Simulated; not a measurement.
# Electron bands of 2H-WSSe bilayer, 3R (AB)

2H-WSSe bilayer, 3R (AB); a = 3.219 Å in the plane. The plot shows bands calculated with the PBE functional (a plane-wave cutoff of 420 eV and 18 × 18 × 1 k-points). Zero is the top of the valence band.

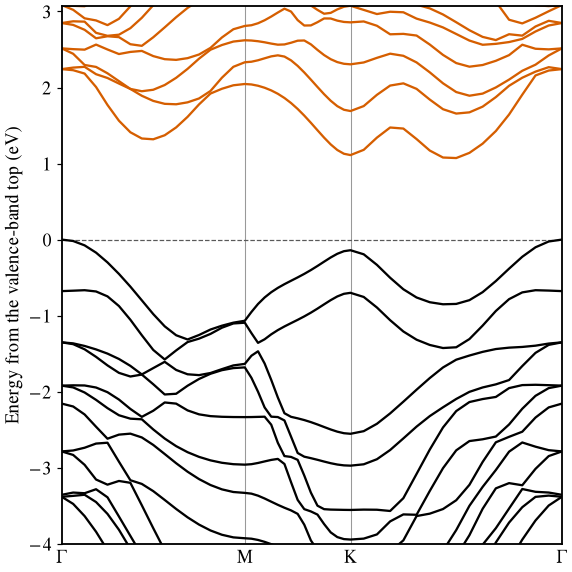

On the lines shown, the highest filled state is at Γ, the lowest empty one between Γ and K (about 50 % of the way from Γ). That makes an indirect gap of 1.07 eV. Vertical transitions start at 1.25 eV, at K. Gaps from PBE tend to fall short of measured ones, often by a third or more. Spin–orbit coupling is left out.

Run time: 29 s on 4 threads of Arm Neoverse V2, shared host (SCF, bands and DOS, PBE-D4, WSeS, 6 atoms, k-mesh 18×18×1, cutoff 420 eV).
